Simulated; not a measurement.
**O₃: single-point calculation**

- system: O₃, SMILES O=[O+][O-]
- method: PBE0/def2-TZVPP, RKS, dispersion D4

The geometry was optimised with r2SCAN/def2-SVP.

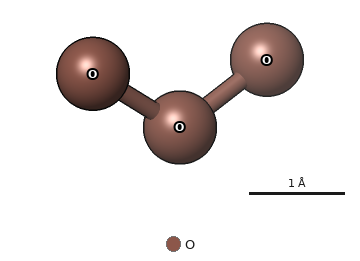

The structure as given in the input (ball-and-stick view, seen at a tilt). Bond lengths as drawn: O–O 1.26 Å.

**Input file**
```yaml
crystal:
  periodic: [false, false, false]
  atoms:
    - {symbol: O, position_ang: [0.860091, -0.542421, 0.415067]}
    - {symbol: O, position_ang: [-0.232547, -0.322664, -0.161940]}
    - {symbol: O, position_ang: [-0.627544, 0.865085, -0.253127]}
basis:
  gaussian:
    orbitals: def2-TZVPP
hamiltonian:
  xc: pbe0
  dispersion: d4
```

Run as:
```bash
dft run job.yaml --threads 1 --pin off --max-ram 3480MiB --events-out events.jsonl --progress --plain --runs-dir runs
```

**Log**
```
Functional definition: PBE0
  name "PBE0"
  parameter a = 0.25
  parameter kappa = 0.804
  parameter beta = 0.06672455060314922
  exchange = (1 - a)*pbe_x(kappa = kappa, mu = beta*pi^2/3) + a*exact_x
  correlation = pbe_c(beta = beta)
453 factors; their error is unknown
mean field evaluation 1: about -6126.6615 eV, gradient 4.9e1 eV
mean field evaluation 2: about -6116.9516 eV, gradient 9.6e1 eV
mean field evaluation 4: about -6130.1004 eV, gradient 1.7e0 eV
mean field evaluation 8: about -6130.1255 eV, gradient 2.2e-2 eV
mean field -6130.12550735 eV, -225.2779572468 hartree, gradient 8.5e-5 eV, S^2 0.000000; 0 other end points of the search recorded, 0 dependent functions left out
reference -6130.12551979 eV, -225.2779577039 hartree; 12, 12 occupied and 81, 81 virtual orbitals, 453 factors
Total energy: -6130.14339681 eV, -225.2786146722 hartree
```

**Key numbers**

```json
{"quantity": "outcome", "value": "converged"}
{"quantity": "total energy", "value": "−225.278615 hartree"}
{"quantity": "SCF energy", "value": "−225.277958 hartree"}
{"quantity": "dispersion energy", "value": "−0.000657 hartree"}
{"quantity": "basis functions", "value": "93"}
{"quantity": "SCF solution under orbital rotations", "value": "stable"}
{"quantity": "hardware", "value": "1 thread of Arm Neoverse V2, 24 GiB of memory available, shared host"}
{"quantity": "wall time", "value": "0.76 s"}
{"quantity": "peak memory", "value": "0.1 GiB"}
```
